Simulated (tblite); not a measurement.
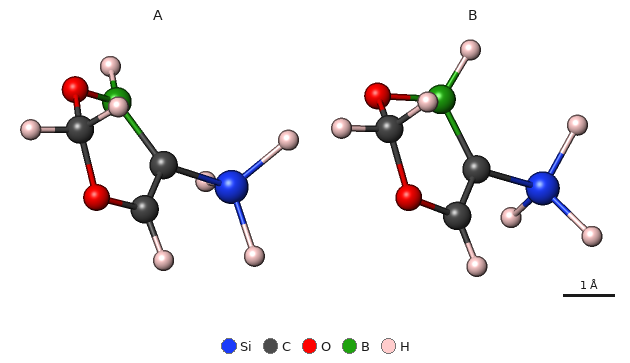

Two geometries of C₃H₇BO₂Si, drawn at one scale. One is the start of a relaxation, the other its converged end. Style: ball-and-stick. Shown from a free direction.

Level of theory: GFN2-xTB geometry optimisation, gas phase in tblite 0.8.0. 

Q: Which geometry has the lower energy?

A: Structure A is the relaxed one. The largest move after the best rigid fit is that of an H atom, 1.19 Å. By element the largest moves are H 1.19 Å, O 0.31 Å, B 0.21 Å, C 0.16 Å, Si 0.10 Å. Some distances before and after: B–O 1.483 → 1.347 Å, C–O 1.414 → 1.362 Å, C–O 1.421 → 1.393 Å, C–Si 1.857 → 1.873 Å. Among the angles between lasting bonds that change: C–O–B 107.9° → 119.2°, O–C–H 119.4° → 109.7°, C–C–O 118.6° → 125.0°. Among other motions, torsion angles change about B–O by about 50°, C–Si by about 40°, C–O by about 25°. The energy falls by 96.4 kJ/mol in 110 geometry steps. The run took 1 s on 1 thread of Arm Neoverse N1, with other jobs on the host.
